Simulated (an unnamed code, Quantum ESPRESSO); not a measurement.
# Zr2CCl2 MXene, 1 layer: biaxial strain by an ASE script, part 2 of 2

Aim: band edges, gap and stiffness of Zr2CCl2 MXene, 1 layer under biaxial strain.

Quantum ESPRESSO 7.5; plane-wave DFT, PBE, GBRV ultrasoft pseudopotentials; geometry by the unnamed code with PAW datasets.

So far: The structure; Relaxation with the unnamed code.

### 3. Running the series

Under ESM bc1 levels count from the vacuum, or from the mean of the two vacuum levels where the sheet has a dipole, so band edges at unlike strains can be compared.

Level of this step: plane-wave DFT, PBE, GBRV ultrasoft pseudopotentials (Quantum ESPRESSO 7.5).

Input file run.py:

```python
import json
import numpy as np
from ase import Atoms
from ase.calculators.espresso import Espresso, EspressoProfile

profile = EspressoProfile(command='mpirun -n 4 pw.x -nk 4', pseudo_dir='../pseudo')
pseudopotentials = {'C': 'c_pbe_v1.2.uspp.F.UPF', 'Cl': 'cl_pbe_v1.4.uspp.F.UPF', 'Zr': 'zr_pbe_v1.uspp.F.UPF'}
system = {'ecutwfc': 40, 'ecutrho': 200, 'occupations': 'smearing', 'smearing': 'fd', 'degauss': 0.002}


def calculator(name, kpts, **extra):
    data = dict(control=dict(tprnfor=True, verbosity='high', disk_io='none'),
                system=system | extra,
                electrons=dict(conv_thr=1e-09, mixing_beta=0.4, mixing_mode='plain',
                               electron_maxstep=100))
    return Espresso(profile=profile, directory=name, pseudopotentials=pseudopotentials, kpts=kpts, input_data=data)


def centre(atoms):
    z = atoms.positions[:, 2]
    atoms.positions[:, 2] -= (z.max() + z.min()) / 2  # ESM wants the slab about z = 0
    return atoms

sheet = Atoms(
    ['Cl', 'Zr', 'C', 'Zr', 'Cl'],
    scaled_positions=[
        [0.3333333333, 0.6666666667, 0.3585593598],
        [0.6666666667, 0.3333333333, 0.4434129728],
        [0.0000000000, 0.0000000000, 0.4999999994],
        [0.3333333333, 0.6666666667, 0.5565870287],
        [0.6666666667, 0.3333333333, 0.6414406394]],
    cell=[
        [3.440269438075, 0.000000000000, 0.000000000000],
        [-1.720134719037, 2.979360729236, 0.000000000000],
        [0.000000000000, 0.000000000000, 21.132838514500]],
    pbc=True)

rows = []
for strain in [-0.03, -0.015, 0.0, 0.015, 0.03]:
    atoms = sheet.copy()
    atoms.set_cell(sheet.cell.array * [[1 + strain], [1 + strain], [1]], scale_atoms=True)
    atoms = centre(atoms)
    atoms.calc = calculator(f's{strain:+.3f}', (12, 12, 1), assume_isolated='esm', esm_bc='bc1', nbnd=25)
    energy = atoms.get_potential_energy()
    levels = np.array([atoms.calc.get_eigenvalues(kpt=i) for i in range(len(atoms.calc.get_ibz_k_points()))])
    top, bottom = levels[:, 20].max(), levels[:, 21].min()
    direct = (levels[:, 21] - levels[:, 20]).min()
    rows.append([strain, energy, top, bottom, direct])
    print(f'strain {strain:+.3f}: E = {energy:.5f} eV, valence top {top:.3f}, conduction bottom {bottom:.3f}, '
          f'gap {bottom - top:.3f}, least direct gap {direct:.3f} eV')

x, energy, top, bottom, direct = np.array(rows).T
area = np.linalg.norm(np.cross(*sheet.cell[:2]))
stiffness = np.polyfit(x, energy, 2)[0] / area * 16.0218  # C11 + C12, heights clamped
print(f'valence and conduction edges move by {np.polyfit(x, top, 1)[0]:.2f} and {np.polyfit(x, bottom, 1)[0]:.2f} eV per unit biaxial strain')
print(f'C11 + C12 with clamped heights: {stiffness:.1f} N/m')
json.dump(dict(rows=rows, stiffness=stiffness), open('result.json', 'w'))
```

The run is started by

```
OMP_NUM_THREADS=1 python run.py
```

Log:

```text
strain -0.030: E = -3767.74480 eV, valence top -3.680, conduction bottom -4.223, gap -0.544, least direct gap 0.000 eV
strain -0.015: E = -3767.86586 eV, valence top -3.724, conduction bottom -4.258, gap -0.534, least direct gap 0.000 eV
strain +0.000: E = -3767.90439 eV, valence top -3.774, conduction bottom -4.319, gap -0.545, least direct gap 0.000 eV
strain +0.015: E = -3767.86881 eV, valence top -3.829, conduction bottom -4.412, gap -0.583, least direct gap 0.000 eV
strain +0.030: E = -3767.76661 eV, valence top -3.890, conduction bottom -4.505, gap -0.615, least direct gap 0.000 eV
valence and conduction edges move by -3.50 and -4.78 eV per unit biaxial strain
C11 + C12 with clamped heights: 258.4 N/m
```

The input that ASE wrote for the first run, and its log:

```
&CONTROL
   verbosity        = 'high'
   tprnfor          = .true.
   disk_io          = 'none'
   pseudo_dir       = '../pseudo'
/
&SYSTEM
   nbnd             = 25
   ecutwfc          = 40
   ecutrho          = 200
   occupations      = 'smearing'
   degauss          = 0.002
   smearing         = 'fd'
   assume_isolated  = 'esm'
   esm_bc           = 'bc1'
   ntyp             = 3
   nat              = 5
   ibrav            = 0
/
&ELECTRONS
   electron_maxstep = 100
   conv_thr         = 1e-09
   mixing_mode      = 'plain'
   mixing_beta      = 0.4
/
&IONS
/
&CELL
/
&FCP
/
&RISM
/
ATOMIC_SPECIES
Cl 35.45 cl_pbe_v1.4.uspp.F.UPF
Zr 91.224 zr_pbe_v1.uspp.F.UPF
C 12.011 c_pbe_v1.2.uspp.F.UPF

K_POINTS automatic
12 12 1  0 0 0

CELL_PARAMETERS angstrom
3.33706135493275 0.00000000000000 0.00000000000000
-1.66853067746589 2.88997990735892 0.00000000000000
0.00000000000000 0.00000000000000 21.13283851450000

ATOMIC_POSITIONS angstrom
Cl -0.0000000002 1.9266532717 -2.9890422003  
Zr 1.6685306776 0.9633266357 -1.1958444994  
C 0.0000000000 0.0000000000 -0.0000000042  
Zr -0.0000000002 1.9266532717 1.1958445480  
Cl 1.6685306776 0.9633266357 2.9890422003
```

```text
Program PWSCF v.7.5 starts
[citation notice left out]

     Parallel version (MPI & OpenMP), running on       4 processor cores
     Number of MPI processes:                 4
     Threads/MPI process:                     1

     MPI processes distributed on     1 nodes
[... 1 line left out ...]

Warning: card &CELL ignored
Warning: card &FCP ignored
Warning: card &RISM ignored

     Current dimensions of program PWSCF are:
     Max number of different atomic species (ntypx) = 10
     Max number of k-points (npk) =  40000
     Max angular momentum in pseudopotentials (lmaxx) =  4
     Message from routine setup:
     using ibrav=0 with symmetry is DISCOURAGED, use correct ibrav instead

     K-points division:     npool     =       4
     Subspace diagonalization in iterative solution of the eigenvalue problem:
     a serial algorithm will be used

     G-vector sticks info
     --------------------
     sticks:   dense  smooth     PW     G-vecs:    dense   smooth      PW
     Sum         559     433    127                65717    46949    7763

     Using Slab Decomposition

     bravais-lattice index     =            0
     lattice parameter (alat)  =       6.3061  a.u.
     unit-cell volume          =    1375.3507 (a.u.)^3
     number of atoms/cell      =            5
     number of atomic types    =            3
     number of electrons       =        42.00
     number of Kohn-Sham states=           25
     kinetic-energy cutoff     =      40.0000  Ry
     charge density cutoff     =     200.0000  Ry
     scf convergence threshold =      1.0E-09
     mixing beta               =       0.4000
     number of iterations used =            8  plain     mixing
     Exchange-correlation= SLA  PW   PBE  PBE
                           (   1   4   3   4   0   0   0)

     Effective Screening Medium Method
     =================================
     Boundary Conditions: Vacuum-Slab-Vacuum
     total charge in unit cell        =   0.0000
     grid points for fit at edges     =        4

[... 10 lines left out ...]
     PseudoPot. # 1 for Cl read from file:
     ../pseudo/cl_pbe_v1.4.uspp.F.UPF
     Pseudo is Ultrasoft + core correction, Zval =  7.0
     Generated by new atomic code, or converted to UPF format
     Using radial grid of  909 points,  6 beta functions with:
                l(1) =   0
                l(2) =   0
                l(3) =   1
                l(4) =   1
                l(5) =   2
                l(6) =   2
     Q(r) pseudized with  8 coefficients,  rinner =    1.300   1.300   1.300
                                                       1.300   1.300

     PseudoPot. # 2 for Zr read from file:
     ../pseudo/zr_pbe_v1.uspp.F.UPF
     Pseudo is Ultrasoft + core correction, Zval = 12.0
     Generated by new atomic code, or converted to UPF format
     Using radial grid of  887 points,  6 beta functions with:
                l(1) =   0
[... 844 lines left out ...]

     negative rho (up, down):  1.495E-01 0.000E+00

     Forces acting on atoms (cartesian axes, Ry/au):

     atom    1 type  1   force =     0.00000000   -0.00000000   -0.01295569
     atom    2 type  2   force =     0.00000000    0.00000000   -0.01371004
     atom    3 type  3   force =     0.00000000    0.00000000    0.00000000
     atom    4 type  2   force =     0.00000000   -0.00000000    0.01371004
     atom    5 type  1   force =     0.00000000    0.00000000    0.01295569
     The non-local contrib.  to forces
     atom    1 type  1   force =     0.00000000    0.00000000    0.18996037
     atom    2 type  2   force =     0.00000000   -0.00000000    0.02770224
     atom    3 type  3   force =     0.00000000    0.00000000    0.00000000
     atom    4 type  2   force =     0.00000000    0.00000000   -0.02770224
     atom    5 type  1   force =    -0.00000000   -0.00000000   -0.18996037
     The ionic contribution  to forces
     atom    1 type  1   force =     0.00000000   -0.00000000  -87.67999944
     atom    2 type  2   force =    -0.00000000    0.00000000  -67.84136841
     atom    3 type  3   force =    -0.00000000    0.00000000   -0.00000033
     atom    4 type  2   force =     0.00000000   -0.00000000   67.84136889
     atom    5 type  1   force =    -0.00000000    0.00000000   87.67999928
     The local contribution  to forces
     atom    1 type  1   force =     0.00000000   -0.00000000   87.48026445
     atom    2 type  2   force =    -0.00000001    0.00000001   67.80797576
     atom    3 type  3   force =    -0.00000000   -0.00000000   -0.00000079
     atom    4 type  2   force =     0.00000002   -0.00000001  -67.80798771
     atom    5 type  1   force =    -0.00000000    0.00000000  -87.48026764
     The core correction contribution to forces
     atom    1 type  1   force =    -0.00000000    0.00000000   -0.00315284
     atom    2 type  2   force =     0.00000000   -0.00000000   -0.00805522
     atom    3 type  3   force =    -0.00000000    0.00000000   -0.00000000
     atom    4 type  2   force =    -0.00000000    0.00000000    0.00805538
     atom    5 type  1   force =     0.00000000   -0.00000000    0.00315284
     The Hubbard contrib.    to forces
     atom    1 type  1   force =     0.00000000    0.00000000    0.00000000
     atom    2 type  2   force =     0.00000000    0.00000000    0.00000000
     atom    3 type  3   force =     0.00000000    0.00000000    0.00000000
     atom    4 type  2   force =     0.00000000    0.00000000    0.00000000
     atom    5 type  1   force =     0.00000000    0.00000000    0.00000000
     The SCF correction term to forces
     atom    1 type  1   force =     0.00000000   -0.00000000   -0.00002990
     atom    2 type  2   force =    -0.00000000   -0.00000000    0.00002994
     atom    3 type  3   force =     0.00000000    0.00000000   -0.00000000
     atom    4 type  2   force =     0.00000000    0.00000000   -0.00002994
     atom    5 type  1   force =    -0.00000000   -0.00000000    0.00002990

     Total force =     0.026676     Total SCF correction =     0.000060
     Message from routine punch:
     Nothing written, as per user request (disk_io='none')

[... 1 line left out ...]

[... 1 line left out ...]

[... 1 line left out ...]

[... 3 lines left out ...]

[... 1 line left out ...]

[... 2 lines left out ...]

[... 1 line left out ...]

[... 1 line left out ...]

=------------------------------------------------------------------------------=
   JOB DONE.
=------------------------------------------------------------------------------=
```

This step gave:

| Item | Value |
| --- | --- |
| biaxial stiffness | 258.4 N/m |

Table of band edge from the vacuum level by biaxial strain:

| biaxial strain (%) | valence top (eV) | conduction bottom (eV) |
| --- | --- | --- |
| -3.00 | -3.68 | -4.22 |
| -1.50 | -3.72 | -4.26 |
| 0.00 | -3.77 | -4.32 |
| 1.50 | -3.83 | -4.41 |
| 3.00 | -3.89 | -4.50 |

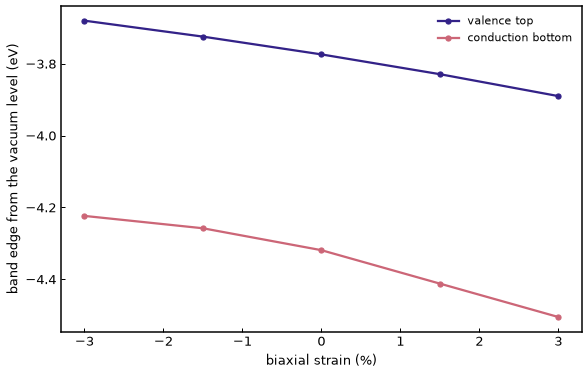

Band edge from the vacuum level, plotted against biaxial strain.

The gap by biaxial strain:

| biaxial strain (%) | on the mesh (eV) | least direct (eV) |
| --- | --- | --- |
| -3.00 | -0.544 | 0 |
| -1.50 | -0.534 | 0 |
| 0.00 | -0.545 | 0 |
| 1.50 | -0.583 | 0 |
| 3.00 | -0.615 | 0 |

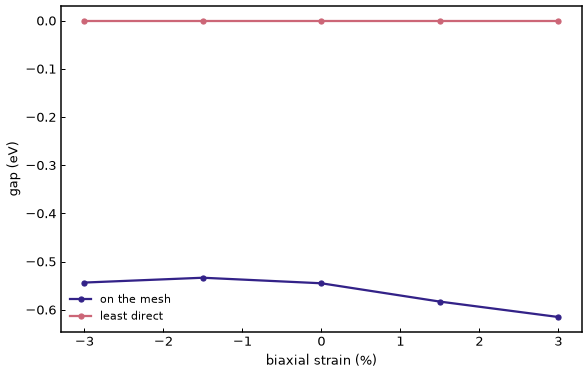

Gap, plotted against biaxial strain.

Energy over the lowest against biaxial strain:

| biaxial strain (%) | energy over the lowest (meV) |
| --- | --- |
| -3.00 | 160 |
| -1.50 | 38.5 |
| 0.00 | 0 |
| 1.50 | 35.6 |
| 3.00 | 138 |

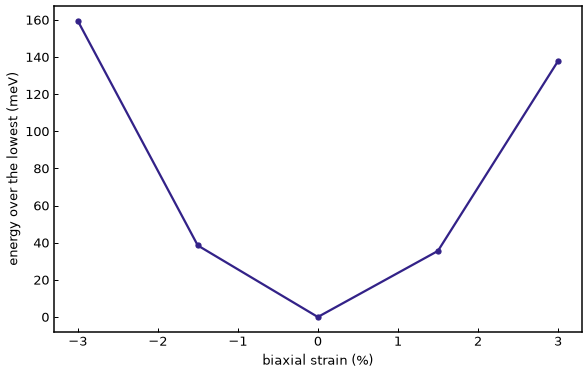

Energy over the lowest, plotted against biaxial strain.

### 4. Running the series: PBE, SG15 norm-conserving

Level of this step: plane-wave DFT, PBE, SG15 norm-conserving pseudopotentials (Quantum ESPRESSO 7.5).

run.py, as its differences from the input of step 3:

```diff
@@ -6,4 +6,4 @@
 profile = EspressoProfile(command='mpirun -n 4 pw.x -nk 4', pseudo_dir='../pseudo')
-pseudopotentials = {'C': 'c_pbe_v1.2.uspp.F.UPF', 'Cl': 'cl_pbe_v1.4.uspp.F.UPF', 'Zr': 'zr_pbe_v1.uspp.F.UPF'}
-system = {'ecutwfc': 40, 'ecutrho': 200, 'occupations': 'smearing', 'smearing': 'fd', 'degauss': 0.002}
+pseudopotentials = {'C': 'C_ONCV_PBE-1.2.upf', 'Cl': 'Cl_ONCV_PBE-1.2.upf', 'Zr': 'Zr_ONCV_PBE-1.2.upf'}
+system = {'ecutwfc': 60, 'ecutrho': 240, 'occupations': 'smearing', 'smearing': 'fd', 'degauss': 0.002}
```

The run is started by

```
OMP_NUM_THREADS=1 python run.py
```

Log:

```text
strain -0.030: E = -3565.79010 eV, valence top -3.670, conduction bottom -4.216, gap -0.546, least direct gap 0.000 eV
strain -0.015: E = -3565.91534 eV, valence top -3.715, conduction bottom -4.251, gap -0.535, least direct gap 0.000 eV
strain +0.000: E = -3565.95776 eV, valence top -3.765, conduction bottom -4.314, gap -0.548, least direct gap 0.000 eV
strain +0.015: E = -3565.92573 eV, valence top -3.821, conduction bottom -4.407, gap -0.586, least direct gap 0.000 eV
strain +0.030: E = -3565.82678 eV, valence top -3.884, conduction bottom -4.500, gap -0.617, least direct gap 0.000 eV
valence and conduction edges move by -3.56 and -4.84 eV per unit biaxial strain
C11 + C12 with clamped heights: 259.4 N/m
```

Read from the output:

```
biaxial stiffness : 259.4 N/m
```

Band edge from the vacuum level against biaxial strain:

| biaxial strain (%) | valence top (eV) | conduction bottom (eV) |
| --- | --- | --- |
| -3.00 | -3.67 | -4.22 |
| -1.50 | -3.72 | -4.25 |
| 0.00 | -3.77 | -4.31 |
| 1.50 | -3.82 | -4.41 |
| 3.00 | -3.88 | -4.50 |

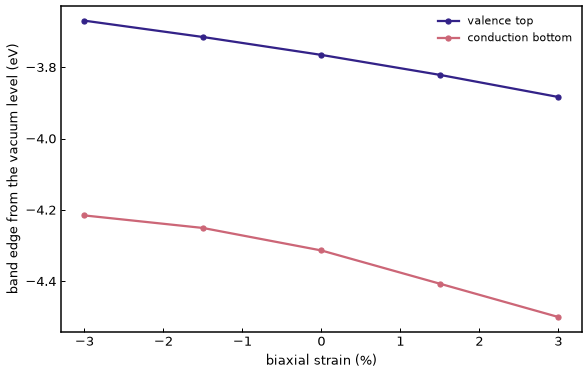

Band edge from the vacuum level, plotted against biaxial strain.

Gap against biaxial strain:

| biaxial strain (%) | on the mesh (eV) | least direct (eV) |
| --- | --- | --- |
| -3.00 | -0.546 | 0 |
| -1.50 | -0.535 | 0 |
| 0.00 | -0.548 | 0 |
| 1.50 | -0.586 | 0 |
| 3.00 | -0.617 | 0 |

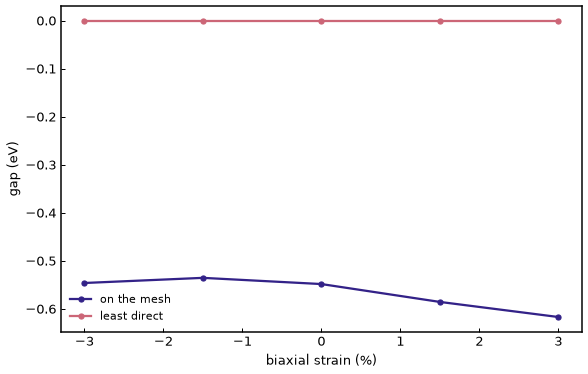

Gap, plotted against biaxial strain.

The energy over the lowest by biaxial strain:

| biaxial strain (%) | energy over the lowest (meV) |
| --- | --- |
| -3.00 | 168 |
| -1.50 | 42.4 |
| 0.00 | 0 |
| 1.50 | 32.0 |
| 3.00 | 131 |

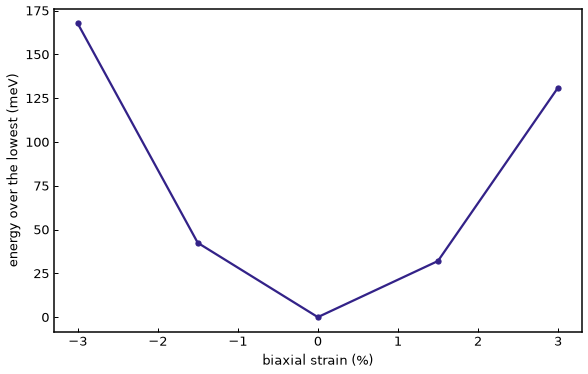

Energy over the lowest, plotted against biaxial strain.

### 5. The arithmetic

Under equal strain ε in the plane, E = A (C11 + C12) ε². From the points at ±1.5 %: d²E/dε² = (38.54 + 35.58 − 2 × 0.00) meV / 0.015² = 329 eV, and 329/(2 × 10.250 Å²) × 16.02 = 257 N/m.

### 6. Summary of results

| Property | Result |
| --- | --- |
| C11 + C12, heights clamped, PBE, GBRV ultrasoft | 258 N/m |
| C11 + C12, heights clamped, PBE, SG15 norm-conserving | 259 N/m |

In words: The sheet's biaxial stiffness comes to 258 N/m (PBE, GBRV ultrasoft). The bands overlap at every strain: the sheet is a metal, and edges by band count are no gaps. Heights are clamped under strain, which makes a sheet with several atomic planes too stiff. Semilocal gaps are too small. Spin-orbit coupling is left out; depending on the atoms that carry the levels of interest, it can split and shift them by tens to hundreds of meV.

[Logs are printed without paths, hosts, clocks, repeated set-up lines and the standing remarks that a program may print on its own settings, such as how far it seeks lower states.]

[Hosts, paths, dates, database ids (printed as entryN), source tags and the programs' standing remarks are cut or masked in the printed files.]

[Maps of the electrostatic potential energy from the unnamed code leave out the sawtooth potential of an applied field or a dipole correction, so their vacuum need not be flat; planar profiles and work functions include it.]
